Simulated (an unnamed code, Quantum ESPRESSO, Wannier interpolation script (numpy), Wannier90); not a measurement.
# 1 ML V on Ta(001), 1 substrate layers: Hall conductivities by two programs, part 2 of 2

The same cell of 1 ML V on Ta(001), 1 substrate layers goes through two programs. Which numbers are robust?

unnamed code, and Quantum ESPRESSO with Wannier90; PBE, plane waves, spinors with spin–orbit coupling; Wannier interpolation.

So far. Step 4 (Sums over the zone): On the meshes from coarse to fine the spin Hall component z:xy at 200 K reads -0.120, -0.108 and -0.106 (hbar/e) e²/h. The value is small, and the last step changes it by about 0.002. Step 5 (Self-consistent run, Quantum ESPRESSO): The run ends ferromagnetic, in the typed pattern.

### Step 8. Wannier90

Level of this step: PBE plane-wave DFT on spinors with spin-orbit coupling, PseudoDojo norm-conserving fully relativistic potentials; Wannier functions (Wannier90).

The subspace is chosen for smoothness across the zone with the frozen states kept; with no localisation steps the functions are the projections of the trial orbitals on that subspace.

w.win

```
num_wann = 36
num_bands = 160
exclude_bands = 1-16
dis_win_max = 31.55
dis_froz_max = 3.47
dis_num_iter = 40
dis_conv_tol = 1e-7
dis_mix_ratio = 0.8
num_iter = 0
conv_tol = 1e-6
conv_window = 4
num_print_cycles = 50
guiding_centres = true
spinors = true
spn_formatted = true
write_u_matrices = true
begin projections
f=0.000000,0.000000,0.451908:s;p;d
f=0.500000,0.500000,0.548092:s;p;d
end projections
begin unit_cell_cart
ang
 3.30256000 0.00000000 0.00000000
 0.00000000 3.30256000 0.00000000
 0.00000000 0.00000000 15.48987500
end unit_cell_cart
begin atoms_frac
Ta 0.00000000 0.00000000 0.45190800
V 0.50000000 0.50000000 0.54809200
end atoms_frac
mp_grid = 4 4 1
begin kpoints
 0.0000000000 0.0000000000 0.0000000000
 0.0000000000 0.2500000000 0.0000000000
 0.0000000000 0.5000000000 0.0000000000
 ... (the rest of the uniform mesh)
end kpoints
```

Launch:

```console
OMP_NUM_THREADS=1 mpirun -n 4 wannier90.x w > wannier90.out
```

The log of the run:

```text
[excerpt: banners, tables of k-points and intermediate centres left out]
                                    SYSTEM
                                    ------
                              Lattice Vectors (Ang)
                    a_1     3.302560   0.000000   0.000000
                    a_2     0.000000   3.302560   0.000000
                    a_3     0.000000   0.000000  15.489875
                   Unit Cell Volume:     168.94656  (Ang^3)
                        Reciprocal-Space Vectors (Ang^-1)
                    b_1     1.902520   0.000000   0.000000
[...]
 All done: wannier90 exiting
```

Wannier90's subspace iteration was stopped at its cap, which is common practice; the check of the interpolation is the first test of the model.

Read from the output:

- gauge-invariant spread: 37.62 Å²
- diagonal spread: 0.1226 Å²
- off-diagonal spread: 27.16 Å²
- total spread: 64.91 Å²

Interpolated by postw90 (geninterp) along a path through the zone, the model misses the run's bands near the Fermi energy by 24 meV r.m.s. (141 meV at most).

### Step 9. Berry-phase sums

The same sums are made on Wannier90's model.

A script takes Wannier90's subspace and gauge as they are, with no iterations of its own, and reads the exact spin matrices. Pairs of states closer than 0.02 eV are damped in the spin and orbital sums (the key broadening serves the optics alone). Meshes are rounded to multiples of the Wannier mesh, and the results are averaged over the point group, which imposes its zeros and equalities. The key l_leaves_out drops the listed p shells from the orbital operator. The cell holds 15.5 Å along the normal, vacuum included. Logs give S/cm of that cell; tables and results give the sheet's conductance, and components with a current or field along the normal have no meaning. The axis is that of the majority spin, which the programs print as a positive magnetization.

berry.in

```
seed = w
model = wannier90
reduce_mesh = true
fermi_energy = 0.47013
temperature = 200
threads = 4
electrons = 10
moments = -0.000 -0.000 -0.369  0.000 -0.000 1.981
meshes = 48 48 1  104 104 1  160 160 1
outer_window = -5.19 31.55
frozen_window = -5.19 3.47
l_leaves_out = 2 5  # p shells of the metals
broadening = 0.05
plane = -0.5 -0.5 -0.0  1 0 0  0 1 0
plane_points = 61
node_window = 0.2
node_mesh = 14
```

Launch:

```console
python berry.py berry.in
```

The log of the run:

```text
Wannier interpolation of Berry-phase quantities

 bands 160, functions 36, k-points 16 (4 4 1), neighbours 6
 states in the outer window: 134 to 158; frozen: 20 to 22
 subspace: Omega_I = 37.6236 A^2 [...]; least singular value of the projections 1.11e-01; [...]; share on the trial orbitals 0.9610
 total spread 64.9054 A^2
   n      centre (A)                     spread (A^2)
   1    0.0000    0.0000    7.0558     2.7521
   2    0.0000    0.0000    7.0515     2.6172
   3    0.0000    0.0000    6.6265     3.1044
   4    0.0000    0.0000    6.4965     3.1203
   5    0.0000    0.0000    6.7680     2.8577
   6    0.0000    0.0000    6.7089     2.7524
[...]
sums are averaged over 8 operations of the point group (4 with time reversal)
 Fermi level of the model for 10 electrons at 200 K: 0.5072 eV (+37 meV from the typed one)
 model ready after 2 s

 anomalous Hall conductivity at the Fermi level (S/cm)
   mesh            T = 0: yz          zx          xy    |  T: yz          zx          xy       seconds   points summed
   48   48    1          0.0         0.0      -195.8  |         0.0         0.0      -129.7       1.4      2304
  104  104    1          0.0         0.0      -151.3  |         0.0         0.0      -110.8       1.0      1680
  160  160    1          0.0         0.0      -112.1  |         0.0         0.0      -114.9       2.1      3696
 mesh 48 48 1: spin Hall z:xy x:yz y:zx     -50.3      -3.9     -57.5; orbital    1284.7    -131.9     526.0; Nernst   0.000   0.000  -0.088
 mesh 104 104 1: spin Hall z:xy x:yz y:zx     -46.1      -3.9     -55.8; orbital    1284.8    -131.7     525.7; Nernst   0.000   0.000  -0.057
 mesh 160 160 1: spin Hall z:xy x:yz y:zx     -47.4      -3.9     -56.3; orbital    1285.1    -131.8     525.5; Nernst   0.000   0.000  -0.060
 largest part removed by the averaging on the shifted mesh 48 48 1 (noise of model and mesh): ahc 0, shc 2, ohc 4

 at the Fermi level, T = 200 K: states below 10.000, density of states 1.602 /eV a cell
 anomalous Nernst conductivity yz zx xy (A/(m K)):     0.000     0.000    -0.060
 plasma energies xx yy zz (eV):    1.862    1.862    0.000
 spin moment of the model (muB):    0.000    0.000    1.641
 orbital moment about the atoms (muB):   0.0000   0.0000  -0.0585
 spin Hall conductivity ((hbar/e) S/cm); rows current, columns field
   x         0.0        0.0        0.0
             0.0        0.0       -3.9
             0.0       56.3        0.0
   y         0.0        0.0        3.9
             0.0        0.0        0.0
           -56.3        0.0        0.0
   z         0.0      -47.4        0.0
            47.4        0.0        0.0
             0.0        0.0        0.0
 orbital (atom-centred) Hall conductivity ((hbar/e) S/cm); rows current, columns field
   x         0.0        0.0        0.0
             0.0        0.0     -131.8
             0.0     -525.5        0.0
   y         0.0        0.0      131.8
             0.0        0.0        0.0
           525.5        0.0        0.0
   z         0.0     1285.1        0.0
         -1285.1        0.0        0.0
             0.0        0.0        0.0
 Berry curvature dipole D_ab:   0.0000   0.0077   0.0000  -0.0077   0.0000   0.0000   0.0000   0.0000   0.0000

[...]
curvature map on 61 x 61 points: largest |Omega| x y z (A^2)       16.8       16.8      324.6

 touching points of neighbouring bands within 0.2 eV: 0 found (0 s; the search isn't exhaustive)
    k (fractional)              lower band  E-EF (eV)  Chern number

 done after 9 s
```

The job ended after 9.1 s (4 threads; peak memory 0.24 GiB).

Counting electrons on the dense mesh moves the Fermi energy by +37 meV from the typed one; the mesh and smearing of the self-consistent run and the miss of the model all enter. All sums of the script use the moved value.

The model follows the run's bands within 1.5 eV of the Fermi energy to 24 meV r.m.s. and 141 meV at worst, inside the 50 and 400 meV that were set as limits.

On the meshes from coarse to fine the Hall conductance at 200 K reads -0.519, -0.443 and -0.459 e²/h. The last step changes it by about 4 %.

On the meshes from coarse to fine the spin Hall component z:xy at 200 K reads -0.201, -0.184 and -0.190 (hbar/e) e²/h. The last step changes it by about 3 %, so at the Fermi energy the sum has settled for this model.

### Step 10. Side by side

Potentials: norm-conserving in the unnamed code, norm-conserving in Quantum ESPRESSO (the same PseudoDojo files). Cutoffs 910 and 966 eV, self-consistent meshes 6×6×1 and 6×6×1, smearing 0.05 and 0.05 eV.

```
                                              quantity  unnamed  Quantum ESPRESSO
                          Hall conductivity, xy (e²/h)   -0.437            -0.459
                spin Hall conductivity ((hbar/e) e²/h)   -0.106             -0.19
miss along the path near the Fermi energy, r.m.s. (eV)  0.02391            0.0238
```

The runs together. The anomalous Hall conductivity by shift of the Fermi energy, zero at the neutral filling:

```
shift of the Fermi energy (eV)  unnamed (e²/h)  Quantum ESPRESSO (e²/h)
                         -1.50         -0.016                   -0.074
                         -1.25         -0.286                   -0.349
                         -1.00          -2.28                    -2.17
                         -0.75         -0.279                   -0.513
                         -0.50           1.11                    0.903
                         -0.25         -0.907                    -1.14
                          0.00         -0.437                   -0.459
                          0.25          0.688                    0.782
                          0.50          -1.06                    -1.10
                          0.75           1.84                     1.98
                          1.00           2.19                     2.16
                          1.25          0.194                   -0.291
                          1.50          0.558                    0.112
```

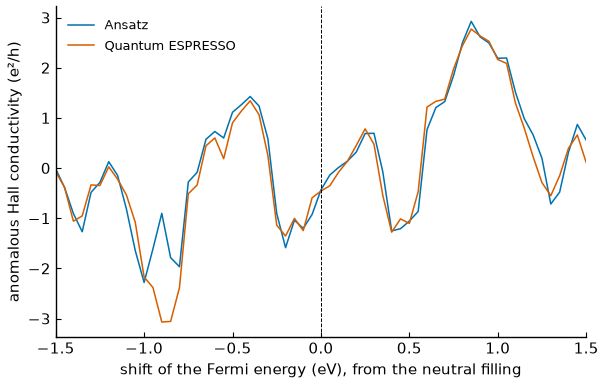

Anomalous Hall conductivity against shift of the Fermi energy.

### Step 11. By hand

The log gives -114.9 S/cm for a cell 15.49 Å high. A sheet's conductance is that value times the height: -114.9 S/cm × 15.49×10⁻⁸ cm = -1.779×10⁻⁵ S. One quantum is e²/h = 3.874×10⁻⁵ S, so the sheet carries -0.459 e²/h, whatever the vacuum.

### Step 12. Results

| Item | Value |
| --- | --- |
| Hall conductivity, xy, the unnamed code | -0.437 e²/h |
| Hall conductivity, xy, Quantum ESPRESSO | -0.459 e²/h |
| spin Hall conductivity, the unnamed code | -0.106 (hbar/e) e²/h |
| spin Hall conductivity, Quantum ESPRESSO | -0.19 (hbar/e) e²/h |

What this shows: The Hall conductivities, -0.437 and -0.459, differ by 4.8 % of the larger. The spin Hall conductivities, -0.106 and -0.19, differ by 44 % of the larger, more than the last mesh step of either sum. The cause can lie in the models or in the self-consistent states themselves; these runs don't tell which. A shift of the Fermi energy by ±0.1 eV moves the largest component of the unnamed-code model between -1.20 and 0.012 e²/h, so doping, disorder or another functional can change it much. The curve is so steep there that the model's miss of 24 meV alone stands for about 0.19 e²/h. Leaving out the off-diagonal position elements (the tight-binding limit) moves the Hall vector by 2.5 %. Over the scan the two curves (xy) lie furthest apart at a shift of -0.90 eV (-0.903 against -3.07), which is 71 % of the larger curve's peak. Both models are summed by one script on like meshes, so this tests the states and the Wannier functions, not the sum. The spin operators differ too: projected for the unnamed code, exact for Quantum ESPRESSO. The self-consistent runs give net moments of 1.58 and 1.58 μB a cell. In the results only the spin Hall component with the spin along the moments is given; where spin–orbit splittings are small, it also hangs on the damping of close pairs (0.02 eV here). Only the intrinsic part is computed; wherever there are carriers, scattering adds side-jump and skew parts of either sign. The typed magnetic state was kept; it was not shown to be the lowest, and a real sample may order otherwise. The atoms were not relaxed.

[Logs and program files are shortened in this print: banners, set-up blocks, solver, clock and traceback lines can be left out without a mark of their own.]

[Logs are printed without paths, hosts, clocks, repeated set-up lines and the standing remarks that a program may print on its own settings, such as how far it seeks lower states.]

[Hosts, paths, dates, database ids (printed as entryN), source tags and the programs' standing remarks are cut or masked in the printed files.]

[Where a cell is said to come from a database of computed structures, the database is the Materials Project.]

[Lattice constants of own cells that a recipe calls measured were typed without a cited source.]

[This study's Quantum ESPRESSO runs used version 7.5.]
